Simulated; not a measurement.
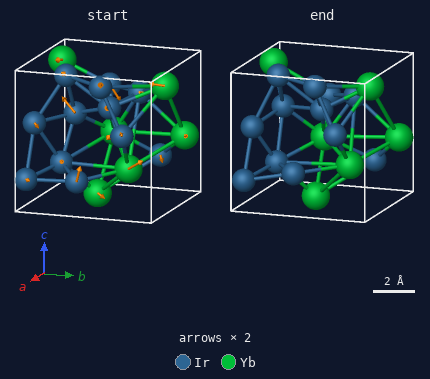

The structure of an amorphous cell of composition YbIr$_{2}$ (coarse preliminary run) before (left) and after (right) a relaxation, at one scale. The orange arrows give the displacements (the part carried along by the change of the cell is left out), magnified 2 times.

A ball-and-stick model of the cell of the calculation, seen slightly off an axis.

Computed with DFT PBE, scalar-relativistic, plane waves, PAW. (plane-wave cutoff 420 eV; k-point mesh 1 × 1 × 1; occupations gaussian; smearing width 0.05 eV; no spin polarisation; cell relaxed at fixed shape; force threshold 0.05 eV/Å; at most 45 steps)

### Summarise the run.

After 11 accepted moves (13 points after the start) the energy has fallen by 2.335 eV per cell of the calculation. The largest force component goes from 1.7 to 0.028 eV/Å. The pressure goes from −0.49 to −0.01 GPa. The line search rejected the trial step at point 11 of the run. At 1 point the geometry stayed and the basis and grid were re-selected for the new cell (energy shift of 4.3 meV per cell of the calculation at most each time). The largest move relative to the cell is that of an Ir atom, 0.60 Å roughly along [−1 −2 2]. Largest moves by element: Ir 0.60 Å, Yb 0.56 Å. The drawn cell changes as follows: a = b = c 7.187 → 7.061 Å (−1.8 %); the volume changes by −5.2 %. Among the contacts that change: Ir–Ir 3.710 → 2.718 Å, Ir–Yb 4.140 → 3.396 Å, Ir–Yb 3.834 → 3.215 Å, Ir–Yb 3.707 → 3.126 Å. New bonds form, among them: Ir–Ir (3.71 → 2.72 Å). The run may lie on a higher electronic state than the lowest, so the end point isn't shown to be the ground-state structure. Cost: 43 s on 8 threads of Arm Neoverse V2 (shared host), peak memory 0.65 GiB.

Limits of the set-up: the k-point mesh is coarse for a cell with partly filled bands; the periodic images lie only 7.2 Å apart, so the values are limited by the cell's size; 4f states are treated without a Hubbard U.
